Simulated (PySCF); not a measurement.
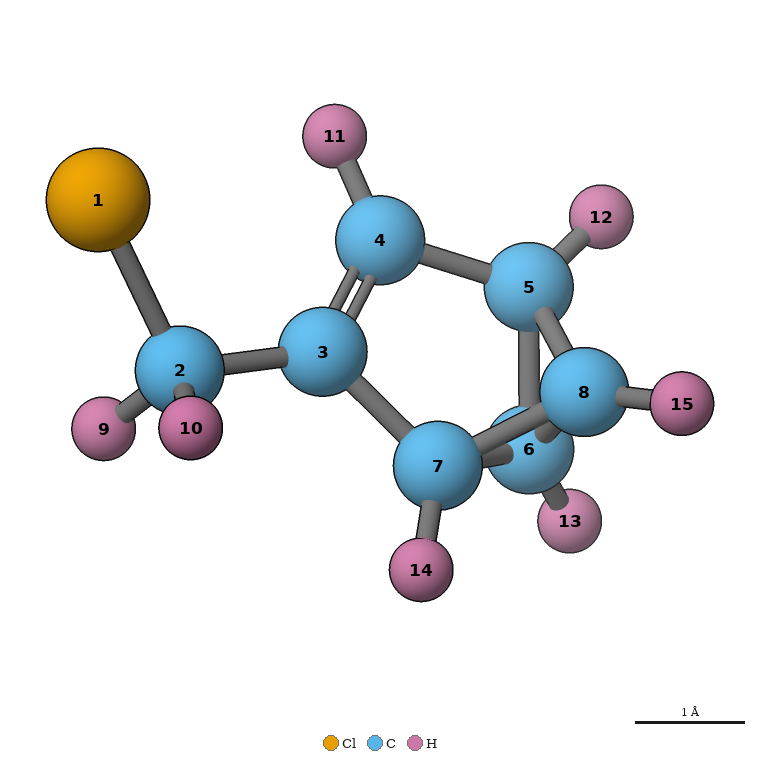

Numbered structure. Geometry: an image of a reaction path computed with GFN2-xTB, not a minimum.

List the bonds and their lengths. Leave out bonds to hydrogen.

```csv
bond,length (Å),order
Cl1–C2,1.786,single
C2–C3,1.483,single
C3–C4,1.333,double
C3–C7,1.499,single
C4–C5,1.488,single
C5–C6,1.516,single
C5–C8,1.517,single
C6–C7,1.514,single
C6–C8,1.455,single
C7–C8,1.515,single
```

Run time: the PBE0/pcSseg-1 NMR shielding run behind this (15 atoms in its input) needed 11 s (wall time) on one thread of AMD EPYC 9R45, with a peak memory of 0.84 GiB. The host was shared with other jobs, which can slow a run.
